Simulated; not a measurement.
# Cl2H3NSi: rigid scan of one bond length from a Python script

How does the energy of Cl2H3NSi change as one bond is stretched? Aim: a rigid scan of one bond length, for Cl2H3NSi, run from a script.

All numbers are computed with an electronic-structure code, driven from Python. Level of theory: Hartree-Fock/def2-SVP.

## 1. The system

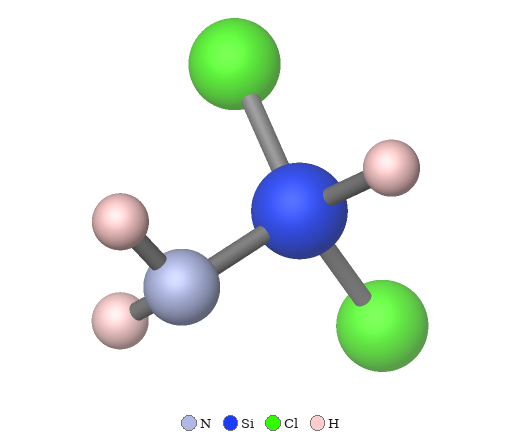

The structure that the script starts from, seen from a chosen angle (nitrogen light blue, silicon blue, chlorine green, hydrogen pink).

No structure file is read: the coordinates are typed or built in the script.

## 2. Script

Input file run_scan.py:

```python
# -*- coding: utf-8 -*-
"""Potential curve of Cl2H3NSi along one bond."""

import warnings

import dft as az
from ase import Atoms
import numpy as np

BASIS_SET = "def2-SVP"
FUNCTIONAL = "HF"

warnings.simplefilter("ignore", az.DeckWarning)

atoms = Atoms(["N", "Si", "Cl", "Cl", "H", "H", "H"], positions=[
    (0.1041, 1.108, -0.0615),
    (0.2896, -0.5253, -0.0158),
    (0.6415, -1.1009, 1.8831),
    (-1.3764, -1.4156, -0.5588),
    (-0.6398, 1.3838, 0.6093),
    (-0.3637, 1.398, -0.9713),
    (1.4059, -0.916, -0.9307),
])
cl2h3nsi = az.Crystal.molecule_from_ase(atoms)

symbols = [site.symbol for site in cl2h3nsi.cartesian_sites]
start = np.array([site.position_ang for site in cl2h3nsi.cartesian_sites])
axis = (start[0] - start[1]) / np.linalg.norm(start[0] - start[1])
moving = [0, 4, 5]
lengths, energies = [1.447, 1.513, 1.579, 1.644, 1.71, 1.776, 1.842, 1.94], []
for length in lengths:
    xyz = start.copy()
    xyz[moving] += (length - np.linalg.norm(start[0] - start[1])) * axis
    point = az.Crystal.molecule()
    for symbol, place in zip(symbols, xyz):
        point = point.atom(symbol, place.tolist())
    setup = (
        point.calculation()
        .basis(gaussian=BASIS_SET)
        .functional(FUNCTIONAL)
    )
    report = setup.run(threads=1, backend="cpu").report
    energies.append(report["free_energy_ev"])
    print(f"r = {length:6.3f} A  E = {energies[-1]:.5f} eV  <S^2> = {abs(report['mean_field']['state']['spin_squared']):.3f}")

# quartic fit about the minimum
fit = np.polynomial.Polynomial.fit(lengths, np.array(energies) - min(energies), 4).convert()
roots = [r.real for r in fit.deriv().roots() if abs(r.imag) < 1e-9 and fit.deriv(2)(r.real) > 0]
r_e = min(roots, key=lambda r: abs(r - lengths[int(np.argmin(energies))]))
print(f"minimum of the fit at {r_e:.4f} A, force constant {fit.deriv(2)(r_e):.2f} eV/A^2")
```

## 3. The input behind the calls

The package turns the script's settings into the engine's input (first run):

```yaml
crystal:
  periodic: [false, false, false]
  atoms:
    - { symbol: "N", position_ang: [0.12637163135659055, 0.9119015876295455, -0.05601313448519575] }
    - { symbol: Si, position_ang: [0.2896, -0.5253, -0.0158] }
    - { symbol: Cl, position_ang: [0.6415, -1.1009, 1.8831] }
    - { symbol: Cl, position_ang: [-1.3764, -1.4156, -0.5588] }
    - { symbol: H, position_ang: [-0.6175283686434095, 1.1877015876295454, 0.6147868655148042] }
    - { symbol: H, position_ang: [-0.3414283686434095, 1.2019015876295454, -0.9658131344851958] }
    - { symbol: H, position_ang: [1.4059, -0.916, -0.9307] }
basis:
  gaussian:
    orbitals: def2-SVP
hamiltonian:
  xc: hf
```

## 4. Launch

Launch:

```console
> python run_scan.py
```

The log of the run:

```text
r =  1.447 A  E = -34388.58449 eV  <S^2> = 0.000
r =  1.513 A  E = -34389.50975 eV  <S^2> = 0.000
r =  1.579 A  E = -34390.08135 eV  <S^2> = 0.000
r =  1.644 A  E = -34390.38827 eV  <S^2> = 0.000
r =  1.710 A  E = -34390.50828 eV  <S^2> = 0.000
r =  1.776 A  E = -34390.48679 eV  <S^2> = 0.000
r =  1.842 A  E = -34390.36266 eV  <S^2> = 0.000
r =  1.940 A  E = -34390.04934 eV  <S^2> = 0.000
minimum of the fit at 1.7301 A, force constant 28.68 eV/A^2
```

It took 9.4 s on 1 thread of Arm Neoverse V1, shared host; peak memory 0.18 GiB.

## 5. What changed from run to run

The engine's inputs for some of the other runs:

Run 2, against run 1:

```diff
@@ -4 +4 @@
-    - { symbol: "N", position_ang: [0.12637163135659055, 0.9119015876295455, -0.05601313448519575] }
+    - { symbol: "N", position_ang: [0.11892652262786559, 0.9774546662636503, -0.057847320301382975] }
@@ -8,2 +8,2 @@
-    - { symbol: H, position_ang: [-0.6175283686434095, 1.1877015876295454, 0.6147868655148042] }
-    - { symbol: H, position_ang: [-0.3414283686434095, 1.2019015876295454, -0.9658131344851958] }
+    - { symbol: H, position_ang: [-0.6249734773721345, 1.2532546662636501, 0.612952679698617] }
+    - { symbol: H, position_ang: [-0.3488734773721344, 1.26745466626365, -0.967647320301383] }
```

Run 6, against run 1:

```diff
@@ -4 +4 @@
-    - { symbol: "N", position_ang: [0.12637163135659055, 0.9119015876295455, -0.05601313448519575] }
+    - { symbol: "N", position_ang: [0.08925889239067367, 1.2386737523359175, -0.06515627287194724] }
@@ -8,2 +8,2 @@
-    - { symbol: H, position_ang: [-0.6175283686434095, 1.1877015876295454, 0.6147868655148042] }
-    - { symbol: H, position_ang: [-0.3414283686434095, 1.2019015876295454, -0.9658131344851958] }
+    - { symbol: H, position_ang: [-0.6546411076093264, 1.5144737523359173, 0.6056437271280527] }
+    - { symbol: H, position_ang: [-0.37854110760932635, 1.5286737523359175, -0.9749562728719473] }
```

Run 7, against run 1:

```diff
@@ -4 +4 @@
-    - { symbol: "N", position_ang: [0.12637163135659055, 0.9119015876295455, -0.05601313448519575] }
+    - { symbol: "N", position_ang: [0.08181378366194869, 1.3042268309700227, -0.06699045868813447] }
@@ -8,2 +8,2 @@
-    - { symbol: H, position_ang: [-0.6175283686434095, 1.1877015876295454, 0.6147868655148042] }
-    - { symbol: H, position_ang: [-0.3414283686434095, 1.2019015876295454, -0.9658131344851958] }
+    - { symbol: H, position_ang: [-0.6620862163380513, 1.5800268309700225, 0.6038095413118655] }
+    - { symbol: H, position_ang: [-0.3859862163380513, 1.5942268309700225, -0.9767904586881345] }
```

## 6. Run by run

From the records of these 8 runs:

| run | distance (Å) | energy from run 5 (eV) | SCF cycles | CPU time (s) |
| --- | --- | --- | --- | --- |
| 1 | 1.45 | 1.9238 | 11 | 0.86 |
| 2 | 1.51 | 0.9985 | 11 | 1.1 |
| 3 | 1.58 | 0.4269 | 11 | 1.1 |
| 4 | 1.64 | 0.1200 | 11 | 1.2 |
| 5 | 1.71 | 0.0000 | 11 | 1.1 |
| 6 | 1.78 | 0.0215 | 11 | 1.2 |
| 7 | 1.84 | 0.1456 | 11 | 1.2 |
| 8 | 1.94 | 0.4589 | 11 | 0.87 |

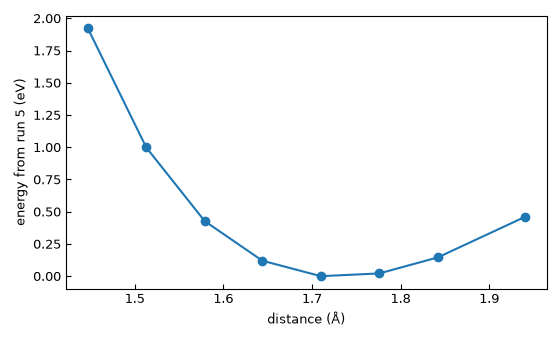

Energy against distance; lines join the points.

## 7. Summary of results

```
                        quantity     value
bond length at the fit's minimum  1.7301 Å
                   runs compared         8
                 range of energy  1.924 eV
      lowest point, distance (Å)      1.71
```

**Reading.** The lowest point, at 1.71, lies inside the range. The ends stand 1.92 and 0.459 eV above it. The distance scanned is the script's pair 1, 0. The rest of the molecule is held rigid at a force-field or estimated start geometry, and the basis set is modest; single-reference methods fail as a bond breaks. The orbitals are restricted, so S² is zero by construction. Toward dissociation an unrestricted state lies under the restricted one, by 1 to 2 eV or more.
